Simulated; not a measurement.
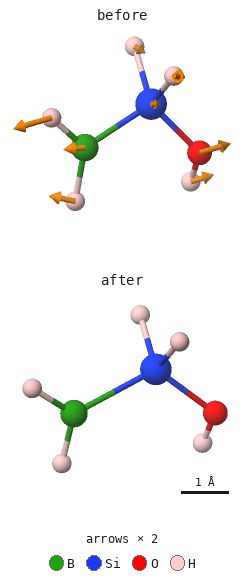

The structure of BSiH$_{5}$O before (top) and after (bottom) a relaxation, at one scale. The orange arrows give the displacements, magnified 2 times.

The picture is a ball-and-stick view, seen at a tilt.

Method: RKS PBE-D4/def2-SVP. Settings: force threshold 0.03 eV/Å; at most 250 steps.

Q: Summarise the run.

A: An H atom moves most after the best rigid fit: 0.45 Å. By element the largest moves are H 0.45 Å, O 0.37 Å, B 0.24 Å, Si 0.11 Å. Some distances before and after: B–Si 1.703 → 2.007 Å, O–Si 1.565 → 1.691 Å, B–H 1.114 → 1.218 Å, H–Si 1.600 → 1.504 Å. Among the angles between lasting bonds that change: Si–B–H 104.8° → 119.4°, B–Si–O 102.1° → 115.9°, H–B–H 128.3° → 116.9°. The energy falls by 2.174 eV in 5 accepted moves (6 points after the start). The largest force component goes from 6.9 to 0.014 eV/Å. The line search rejected the trial step at point 3 of the run, counted from 0.

Run time: the run behind this (8 atoms in its input) took 5.5 s of wall time on 2 threads of Intel Xeon 6975P-C. Launch command: `dft run in.yaml --threads 2 --pin off --events-out ev --progress --plain --max-ram 4352MiB`. The host was shared with other jobs. The program was a development build.
